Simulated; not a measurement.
# Si2Hg6SO7: a short molecular-dynamics run

What does Si2Hg6SO7 do over 60 steps of 1 fs under a Langevin thermostat and barostat at 100 K and 0 GPa? The cell is a defect cell of 16 atoms, taken as it stands, without a relaxation.

Program: an electronic-structure code. Level of theory: DFT PBE, plane waves, PAW, scalar-relativistic, no spin polarisation. These are calculated values, not measurements.

### Step 1. The starting structure

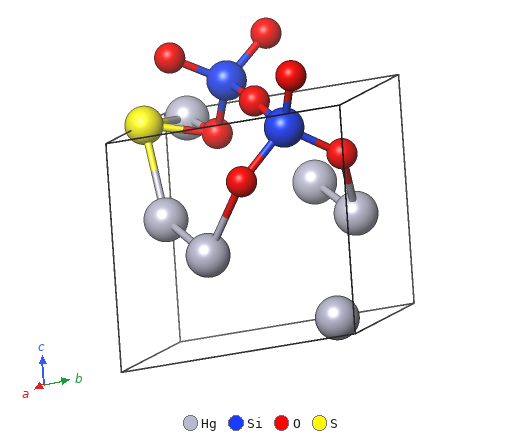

Start, viewed slightly off an axis; mercury light grey, silicon blue, oxygen red, sulfur yellow. Each atom of the cell is drawn once.

Coordinates:

```xyz
16
Lattice="6.1556 4.0170 0.0038 6.1690 -4.0373 0.0072 2.3203 -0.0014 -5.8399" Properties=species:S:1:pos:R:3 pbc="T T T"
Hg    3.6647    0.0543   -5.5835
Hg   10.9600   -0.0424   -0.2949
Hg    8.5779   -2.0069   -2.5930
Hg    6.1206   -2.0181   -3.4341
Hg    6.0591    2.0710   -3.3708
Hg    8.5871    2.1117   -2.4215
Si   10.1272   -0.0210   -5.2119
Si    4.6140    0.0342   -0.6454
O     5.7865    0.1424   -5.1698
O     8.8287   -0.1045   -0.6654
O     4.4805    1.3490   -1.5189
O    10.1099    1.3922   -4.1285
O    10.1404   -1.3864   -4.2344
O     4.4248   -1.3332   -1.5636
O     6.3309    0.0621   -0.0971
S     5.3557    1.8547   -5.7644
```

### Step 2. Molecular dynamics

File input.yaml:

```yaml
crystal:
  lattice:
    - [6.155646, 4.016965, 0.003828]
    - [6.168961, -4.037349, 0.007244]
    - [2.320308, -0.00137, -5.839858]
  atoms:
    - { symbol: Hg, position: [0.124517, 0.110115, 0.956318] }
    - { symbol: Hg, position: [0.876425, 0.882484, 0.052162] }
    - { symbol: Hg, position: [0.364348, 0.859435, 0.44533] }
    - { symbol: Hg, position: [0.135994, 0.634955, 0.588916] }
    - { symbol: Hg, position: [0.641321, 0.124939, 0.577789] }
    - { symbol: Hg, position: [0.882589, 0.354952, 0.415666] }
    - { symbol: Si, position: [0.652641, 0.654253, 0.893716] }
    - { symbol: Si, position: [0.35861, 0.348279, 0.111187] }
    - { symbol: O, position: [0.321364, 0.284159, 0.885822] }
    - { symbol: O, position: [0.68344, 0.705839, 0.11526] }
    - { symbol: O, position: [0.482996, 0.146329, 0.260596] }
    - { symbol: O, position: [0.861878, 0.512467, 0.708157] }
    - { symbol: O, position: [0.515553, 0.856092, 0.726489] }
    - { symbol: O, position: [0.143613, 0.473007, 0.268428] }
    - { symbol: O, position: [0.519382, 0.501368, 0.017595] }
    - { symbol: S, position: [0.479983, 0.017829, 0.98741] }
kpoints:
  mp_grid: { grid: [2, 2, 3] }
magnetization:
  spin_polarized: false
scf:
  occupations: { method: cold, width: 0.15 }
hamiltonian:
  pseudopotentials: { kind: paw }
  xc: pbe
basis:
  ecutwfc: 420
md:
  timestep: 1.0
  n_steps: 60
  ensemble: npt_langevin
  temperature: 100.0
  initial_velocities: maxwell_boltzmann
  seed: 324052
  pressure: 0.0
```

Run with:

```bash
dft run input.yaml --threads 2 --pin off --max-ram 2560MiB --backend cpu --events-out ev --progress --plain --runs-dir out
```

Standard output, shortened:

```text
Warning: md: disabling space-group detection — thermal motion breaks the input geometry's symmetry, so no spatial operation reduces the k-mesh or symmetrises the density; time reversal is kept, so that k and −k are solved as one point where they differ and the mesh holds both, and exact [...]
Warning: RAYON_NUM_THREADS=2 ignored (pool sized by the plan → 2); use --threads N
[...]
Pseudopotentials: kind: paw
Pseudopotential: Hg, paw, valence charge 20, recommended cutoff 420 eV (normal), Hg.paw
Pseudopotential: Si, paw, valence charge 4, recommended cutoff 420 eV (normal), Si.paw
Pseudopotential: O, paw, valence charge 6, recommended cutoff 420 eV (normal), O.paw
Pseudopotential: S, paw, valence charge 6, recommended cutoff 420 eV (normal), S.paw
Functional definition: PBE
[...]
Crystal: 16 atoms, lattice volume = 289.953 Å³
Basis set: ecut = 420 eV (smoothed over ±3.0 %; plane waves to 437.0 eV, density to 1747.9 eV), 6023 PW (Γ), exchange–correlation on 108×108×90 points (8 copies of the dense FFT grid, shifted against one another)
Bands: 106, of which v1, the nominal top of the filled ones, is band 88 counted from 1 (87 counted from 0)
Symmetry: 1 space group operations
k-points: 8 of 12 (time reversal used)
[...]
SCF iter   1: F=—  HF=-89021.331399 eV  |F-HF|=—  |Δ(HF+E_count)|=         —  Δρ=9.56e-3  dr2=3.87e-1  ethr=1.77e-3  ⟨swp⟩=5.8  Hψ=3325  notcnv=0  defer=15
[...]
md step     0: t =     0.00 fs  T =    93.8 K  F+E_penalty+E_count = -89021.26304022 eV  E_kin = 0.193890 eV  conserved = -89021.11800808 eV  P_inst = 5.1141 GPa  V = 289.9530 Å³  selection 1  (11 SCF iters)
[...]
md step     5: t =     5.00 fs  T =   282.8 K  F+E_penalty+E_count = -89021.75670044 eV  E_kin = 0.584824 eV  conserved = -89021.11974200 eV  P_inst = 3.3841 GPa  V = 293.2383 Å³  selection 1  (5 SCF iters)
[...]
md step    10: t =    10.00 fs  T =   663.3 K  F+E_penalty+E_count = -89022.68331608 eV  E_kin = 1.371803 eV  conserved = -89021.12171231 eV  P_inst = 0.9242 GPa  V = 301.2526 Å³  selection 1  (9 SCF iters)
[...]
md step    15: t =    15.00 fs  T =   825.2 K  F+E_penalty+E_count = -89023.22261491 eV  E_kin = 1.706593 eV  conserved = -89021.12213488 eV  P_inst = -0.5611 GPa  V = 310.3413 Å³  selection 1  (7 SCF iters)
[...]
md step    19: t =    19.00 fs  T =   797.1 K  F+E_penalty+E_count = -89023.25079289 eV  E_kin = 1.648476 eV  conserved = -89021.12094216 eV  P_inst = -0.9248 GPa  V = 317.0678 Å³  selection 1  (7 SCF iters)
md step    20: t =    20.00 fs  T =   770.0 K  F+E_penalty+E_count = -89023.23264214 eV  E_kin = 1.592576 eV  conserved = -89021.12058228 eV  P_inst = -0.9791 GPa  V = 318.6196 Å³  selection 2  (11 SCF iters)
```

### Step 3. The log goes on

The log, continued, shortened:

```text
md step    21: t =    21.00 fs  T =   746.1 K  F+E_penalty+E_count = -89023.21461391 eV  E_kin = 1.543103 eV  conserved = -89021.12037914 eV  P_inst = -1.0385 GPa  V = 320.1736 Å³  selection 2  (8 SCF iters)
[...]
md step    31: t =    31.00 fs  T =   516.4 K  F+E_penalty+E_count = -89022.84878698 eV  E_kin = 1.068088 eV  conserved = -89021.12068785 eV  P_inst = -1.4044 GPa  V = 332.0031 Å³  selection 2  (6 SCF iters)
[...]
md step    41: t =    41.00 fs  T =   433.0 K  F+E_penalty+E_count = -89022.83633680 eV  E_kin = 0.895576 eV  conserved = -89021.11992833 eV  P_inst = -1.7601 GPa  V = 334.1518 Å³  selection 2  (6 SCF iters)
[...]
md step    51: t =    51.00 fs  T =   853.8 K  F+E_penalty+E_count = -89024.00733780 eV  E_kin = 1.765872 eV  conserved = -89021.12060615 eV  P_inst = -2.4784 GPa  V = 324.2222 Å³  selection 2  (18 SCF iters)
[...]
  atom   5  Hg     0.73660187     0.25515701     0.62653644
  atom   6  Hg    -0.12277111     0.06842052     0.01268419
  atom   7  Si     0.64594349    -1.93168824    -1.49479438
  atom   8  Si     2.14286691     2.31632938    -0.29491693
[...]
--- Stress (GPa, compression-positive) ---
        0.077775      -1.339716      -1.937196
       -1.339717       1.522857       1.698523
       -1.937196       1.698523      -1.531797
  P = ⅓ Tr σ = 0.0229 GPa (0.229 kbar)
--- MD trajectory: 60 steps, t = 0.0 → 60.0 fs ---
  final state: T = 876.3 K   F+E_penalty+E_count = -89024.51627211 eV   E_kin = 1.812414 eV
  conserved energy: peak-to-peak 4.248e-3 eV (2.655e-4 eV/atom) at the most on one of 2 selections of grids, which stood over 19.0 fs
  cell: V = 303.9037 Å³ at the end; means of 61 rows, the approach among them: V = 318.0682 Å³, P_inst = -0.5233 GPa
  mean static stress (GPa): xx -1.2267  yy -0.2156  zz -1.4141  yz 0.9045  xz -1.7052  xy -1.1098
  the result is of one more SCF, on plane waves selected at the last cell: its energy does not rank with the rows'
```

It took 9.2 min on 2 threads of Intel Xeon Platinum 8488C (Sapphire Rapids), shared host; peak memory 1.1 GiB.

### Step 4. Frames and traces

The trajectory, every 4 steps (energies from step 0); msd is the mean square displacement from the start, the centre of mass held:

| time (fs) | T (K) | potential energy change (meV/atom) | conserved energy change (meV/atom) | volume (Å³/atom) | pressure (GPa) | msd Si (Å²) | msd O (Å²) | msd S (Å²) | msd Hg (Å²) |
| --- | --- | --- | --- | --- | --- | --- | --- | --- | --- |
| 0.0 | 94 | 0.0 | 0.00 | 18.12 | 5.1 | 0.000 | 0.000 | 0.000 | 0.000 |
| 4.0 | 221 | -20.8 | -0.08 | 18.26 | 3.9 | 0.000 | 0.000 | 0.000 | 0.000 |
| 8.0 | 525 | -66.1 | -0.19 | 18.61 | 1.9 | 0.003 | 0.003 | 0.000 | 0.000 |
| 12.0 | 751 | -106.9 | -0.26 | 19.06 | 0.2 | 0.010 | 0.010 | 0.000 | 0.000 |
| 16.0 | 813 | -124.6 | -0.24 | 19.51 | -0.7 | 0.024 | 0.023 | 0.000 | 0.000 |
| 20.0 | 770 | -123.1 | -0.16 | 19.91 | -1.0 | 0.042 | 0.040 | 0.000 | 0.000 |
| 24.0 | 710 | -119.8 | -0.16 | 20.28 | -1.2 | 0.060 | 0.059 | 0.000 | 0.001 |
| 28.0 | 644 | -113.4 | -0.24 | 20.59 | -1.5 | 0.076 | 0.079 | 0.001 | 0.001 |
| 32.0 | 472 | -93.8 | -0.12 | 20.79 | -1.4 | 0.091 | 0.096 | 0.002 | 0.001 |
| 36.0 | 376 | -85.0 | -0.08 | 20.90 | -1.4 | 0.101 | 0.108 | 0.004 | 0.001 |
| 40.0 | 426 | -94.6 | -0.13 | 20.90 | -1.7 | 0.106 | 0.112 | 0.008 | 0.002 |
| 44.0 | 523 | -113.8 | -0.10 | 20.80 | -2.1 | 0.110 | 0.110 | 0.014 | 0.002 |
| 48.0 | 696 | -143.6 | -0.11 | 20.56 | -2.5 | 0.113 | 0.104 | 0.024 | 0.003 |
| 52.0 | 906 | -180.4 | -0.18 | 20.15 | -2.4 | 0.114 | 0.097 | 0.039 | 0.003 |
| 56.0 | 989 | -205.3 | -0.25 | 19.61 | -1.4 | 0.114 | 0.096 | 0.061 | 0.004 |
| 60.0 | 876 | -203.3 | -0.20 | 18.99 | 0.7 | 0.110 | 0.104 | 0.089 | 0.005 |

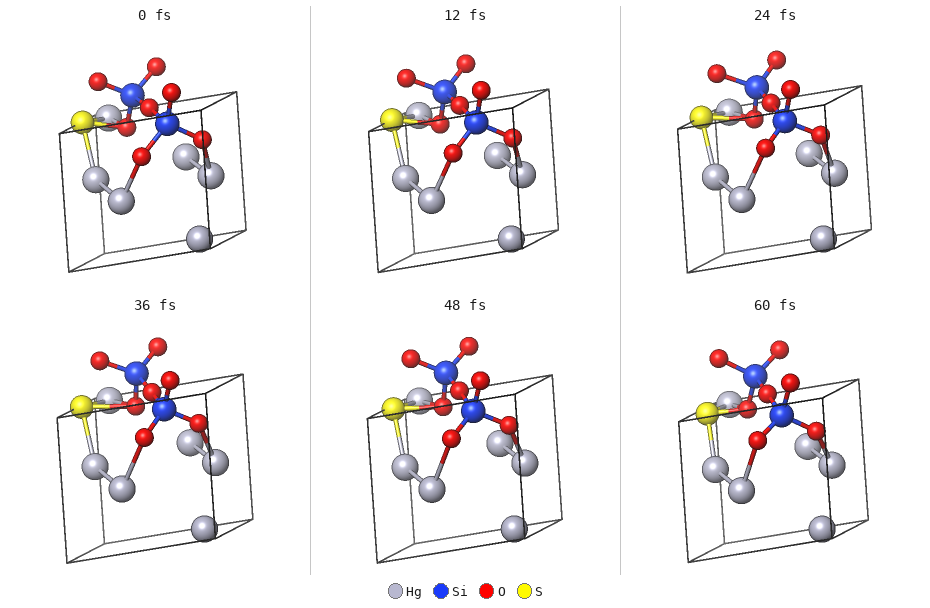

Six frames of the run, seen slightly off an axis. Each atom of the cell is drawn once. Atoms are followed across the cell's faces. Sticks are the contacts of the first frame, kept unless stretched by 40 %.

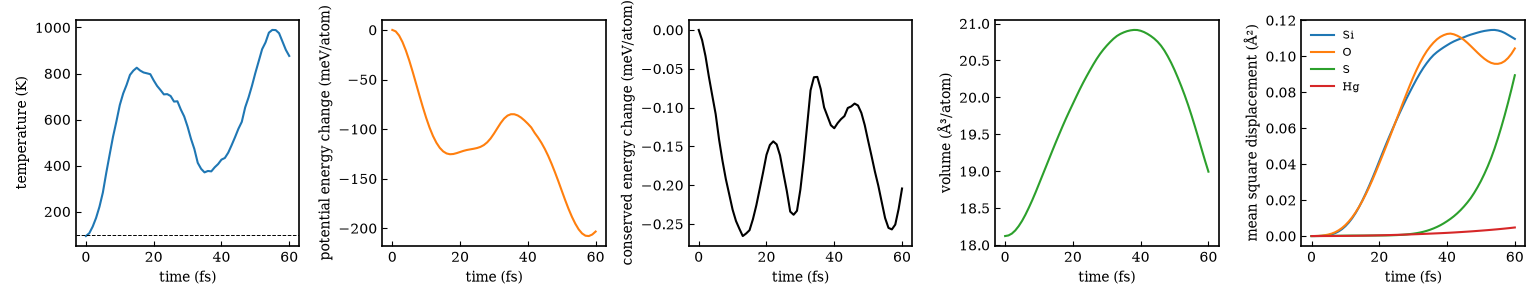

Traces against time; each panel has its own scale. The dashed line is the set temperature.

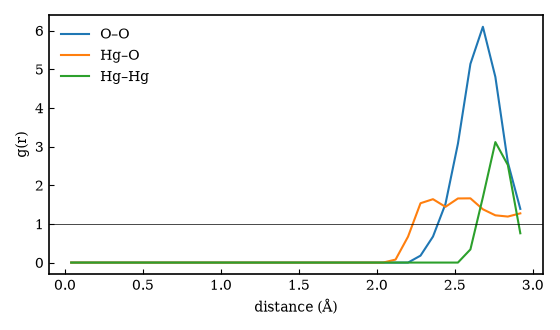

Pair distribution functions over the second half of the run, in bins of 0.08 Å, lightly smoothed, out to 3.0 Å.

First peaks of g(r) (not always the tallest), and, where a minimum follows, the mean number of second-named atoms round a first-named one up to the next minimum:

| pair | peak (Å) | height | minimum (Å) | neighbours |
| --- | --- | --- | --- | --- |
| Hg–O | 2.36 | 1.6 | - | - |

### Step 5. Frames from the trajectory

Positions (Å) and forces (eV/Å):

```xyz
16
Lattice="6.235 4.068 0.004 6.248 -4.089 0.007 2.350 -0.001 -5.915" Properties=species:S:1:pos:R:3:forces:R:3 pbc="T T T" time_fs=10.0 T=663 dE=-1.4203
Hg    3.710    0.042   -5.664   -2.578   -0.729   -0.391
Hg   11.099   -0.046   -0.293    1.806    0.447    0.398
Hg    8.684   -2.027   -2.619   -0.141   -0.001   -0.314
Hg    6.198   -2.048   -3.472   -0.832   -0.448   -0.032
Hg    6.141    2.100   -3.416    1.043    0.142    1.207
Hg    8.697    2.140   -2.451   -0.369    0.249   -0.084
Si   10.206    0.030   -5.268   -2.288    1.087    0.854
Si    4.728   -0.008   -0.674    2.140    0.057   -0.064
O     5.963    0.077   -5.250    2.136   -0.236   -1.431
O     8.944   -0.056   -0.671   -1.576    0.303    1.285
O     4.546    1.425   -1.574    0.307   -1.121    0.200
O    10.285    1.388   -4.233    0.839   -1.151   -1.341
O    10.213   -1.388   -4.286   -0.042    1.815   -0.744
O     4.455   -1.313   -1.588    0.132   -0.201    0.161
O     6.325    0.041   -0.092   -0.505   -0.120    0.031
S     5.420    1.881   -5.852   -0.072   -0.094    0.265
16
Lattice="6.352 4.145 0.004 6.366 -4.166 0.007 2.394 -0.001 -6.026" Properties=species:S:1:pos:R:3:forces:R:3 pbc="T T T" time_fs=20.0 T=770 dE=-1.9696
Hg    3.769    0.026   -5.783   -1.142   -0.124   -0.146
Hg   11.315   -0.047   -0.290    0.735    0.250    0.231
Hg    8.845   -2.059   -2.664    0.092    0.022   -0.252
Hg    6.306   -2.093   -3.532   -0.484   -0.248   -0.017
Hg    6.262    2.143   -3.478    0.586   -0.103    0.681
Hg    8.859    2.180   -2.495   -0.213    0.242    0.025
Si   10.283    0.108   -5.332   -0.655   -2.313   -1.982
Si    4.924   -0.054   -0.709   -2.076    1.340   -1.426
O     6.293   -0.001   -5.413   -0.375    0.701   -0.464
O     9.037    0.002   -0.626   -1.152   -0.190    1.164
O     4.650    1.453   -1.637    0.231   -1.421    0.520
O    10.562    1.343   -4.414    0.309    2.197    1.115
O    10.352   -1.306   -4.398    0.004    0.829   -0.564
O     4.511   -1.322   -1.609    0.451   -0.731   -0.688
O     6.351    0.012   -0.080    3.733    0.303    1.165
S     5.510    1.916   -5.958   -0.044   -0.754    0.638
16
Lattice="6.435 4.199 0.004 6.449 -4.220 0.008 2.426 -0.001 -6.105" Properties=species:S:1:pos:R:3:forces:R:3 pbc="T T T" time_fs=30.0 T=569 dE=-1.6729
Hg    3.804    0.013   -5.868   -0.604    0.037   -0.036
Hg   11.471   -0.048   -0.289    0.054    0.195    0.174
Hg    8.960   -2.079   -2.695    0.020    0.111   -0.314
Hg    6.379   -2.125   -3.571   -0.442   -0.260   -0.103
Hg    6.347    2.177   -3.515    0.420   -0.198    0.407
Hg    8.974    2.206   -2.525   -0.072    0.177   -0.012
Si   10.302    0.133   -5.409    3.002    0.479   -0.123
Si    5.039   -0.052   -0.782   -0.587    0.643   -1.048
O     6.550   -0.041   -5.555   -2.065    1.115    0.938
O     9.020    0.034   -0.533    0.764   -0.515   -0.556
O     4.737    1.387   -1.669    0.471   -0.635   -0.039
O    10.790    1.395   -4.510   -0.581    1.454    0.697
O    10.438   -1.197   -4.521    0.289   -1.808    1.423
O     4.561   -1.356   -1.650    1.020   -0.353   -0.524
O     6.489    0.002   -0.024   -1.507    0.363   -1.776
S     5.561    1.925   -6.014   -0.184   -0.805    0.893
16
Lattice="6.456 4.213 0.004 6.470 -4.234 0.008 2.433 -0.001 -6.124" Properties=species:S:1:pos:R:3:forces:R:3 pbc="T T T" time_fs=40.0 T=426 dE=-1.5140
Hg    3.801    0.000   -5.895   -0.428    0.018    0.040
Hg   11.518   -0.052   -0.287   -0.130    0.170    0.160
Hg    8.992   -2.080   -2.700   -0.108    0.110   -0.354
Hg    6.390   -2.141   -3.576   -0.274   -0.212   -0.011
Hg    6.367    2.190   -3.520    0.417   -0.248    0.371
Hg    9.003    2.213   -2.530    0.093    0.223   -0.035
Si   10.321    0.155   -5.439    1.705    1.320    1.841
Si    5.075   -0.030   -0.869   -0.716   -1.776    1.145
O     6.608   -0.021   -5.598   -2.058    1.282    0.078
O     8.965    0.032   -0.480    2.552   -0.454   -2.182
O     4.793    1.285   -1.702   -0.016    2.017   -1.892
O    10.876    1.514   -4.515   -1.505   -0.307   -0.385
O    10.433   -1.181   -4.533    0.165   -1.135    1.498
O     4.627   -1.393   -1.705    0.842   -0.143   -0.146
O     6.493    0.023   -0.058   -0.583    0.418   -1.141
S     5.551    1.900   -5.986    0.044   -1.283    1.012
16
Lattice="6.400 4.177 0.004 6.414 -4.198 0.008 2.413 -0.001 -6.072" Properties=species:S:1:pos:R:3:forces:R:3 pbc="T T T" time_fs=50.0 T=802 dE=-2.5939
Hg    3.749   -0.015   -5.851   -0.726    0.011    0.043
Hg   11.433   -0.059   -0.287   -0.351    0.106    0.127
Hg    8.917   -2.058   -2.676   -0.026    0.033   -0.285
Hg    6.325   -2.131   -3.534    0.055   -0.169    0.155
Hg    6.314    2.176   -3.481    0.408   -0.234    0.549
Hg    8.930    2.197   -2.508    0.048    0.223    0.005
Si   10.271    0.204   -5.352    0.244   -0.727   -0.442
Si    5.012   -0.045   -0.904   -1.379   -0.266    0.283
O     6.453    0.058   -5.576   -1.227    1.003   -0.967
O     8.942   -0.003   -0.522    1.001   -0.001   -0.207
O     4.783    1.267   -1.821   -0.381    1.065   -1.166
O    10.749    1.590   -4.490   -1.327   -0.674   -0.606
O    10.332   -1.200   -4.425   -0.122    1.179    0.198
O     4.681   -1.417   -1.736    0.043   -0.400    0.042
O     6.395    0.067   -0.151    3.329    0.482    1.461
S     5.489    1.816   -5.871    0.412   -1.630    0.810
16
Lattice="6.253 4.080 0.004 6.266 -4.101 0.007 2.357 -0.001 -5.932" Properties=species:S:1:pos:R:3:forces:R:3 pbc="T T T" time_fs=60.0 T=876 dE=-3.2532
Hg    3.640   -0.033   -5.720   -1.879   -0.261    0.006
Hg   11.181   -0.068   -0.283   -0.748   -0.038    0.063
Hg    8.713   -2.009   -2.613   -0.003    0.019   -0.077
Hg    6.169   -2.089   -3.440    0.218   -0.372   -0.103
Hg    6.173    2.131   -3.391    0.737    0.255    0.627
Hg    8.725    2.150   -2.452   -0.123    0.068    0.013
Si   10.085    0.220   -5.206    0.646   -1.932   -1.495
Si    4.851   -0.069   -0.912    2.143    2.316   -0.295
O     6.148    0.169   -5.519    1.880   -1.928   -1.247
O     8.854   -0.031   -0.568    0.315    0.581    0.885
O     4.680    1.281   -1.966   -0.696   -1.402    1.249
O    10.394    1.610   -4.430   -0.042    0.715    0.243
O    10.070   -1.139   -4.226    0.265    1.636   -0.225
O     4.656   -1.439   -1.735   -0.592   -0.299    0.672
O     6.361    0.132   -0.182   -1.681    0.032   -0.520
S     5.361    1.657   -5.668   -0.439    0.607    0.204
```

### Step 6. Outcome

```
                              quantity                                    value
                                length                         60 steps of 1 fs
      temperature, first and last step                             94 and 876 K
              temperature, second half            mean 645 K, from 370 to 989 K
         potential energy, second half             -137 meV/atom from the start
largest change of the conserved energy                            0.27 meV/atom
           volume, first and last step                  18.12 and 18.99 Å³/atom
 mean square displacement, second half  Si 0.107, O 0.103, S 0.027, Hg 0.003 Å²
```

Against a set 100 K the second half averages 645 K, going from 569 to 876 K over that half. The conserved energy strays from its start by at most 0.27 meV/atom, 0.3 % of the mean kinetic energy, so a step of 1 fs is short enough over this time. The farthest move is 0.59 Å against a mean nearest distance of 1.8 Å: a large displacement, and the run is too short to tell whether atoms leave their places. The volume changes by +4.8 % from first to last step, and is still moving at the end, so it is no equilibrium value. 60 fs on 16 atoms is far too short and small for converged averages. The k-mesh is coarse for this cell.
